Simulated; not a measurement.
# States layer by layer in B/Mg(0001)

The density of states of B/Mg(0001), projected onto the atoms of each layer (PBE, 6 × 6 k-points in the plane). Symbols along the top name the layers, the dashed line is the Fermi level. The brightest or darkest 1 % of values share one colour.

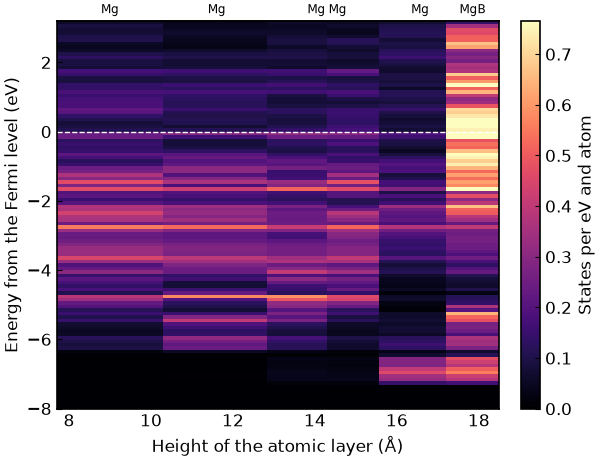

Within 1 eV of the Fermi level the MgB layer at 17.8 Å has the most states, 0.67 per eV and atom, and the Mg layer at 16.6 Å the fewest, 0.11. There is one B atom to 17.8 Å² of surface. B sits on the upper face alone, in fcc hollows; whether it would rather sit elsewhere isn't told here. The lower face is bare. Only some of the empty bands were computed, so the map stops below the last of them and may lack states near its top.

Measured cost: 7.3 min on 4 threads of Arm Neoverse V1, shared host (relaxation of atoms and DOS, PBE, Mg8B, 18 atoms, k-mesh 6×6×1, cutoff 420 eV).
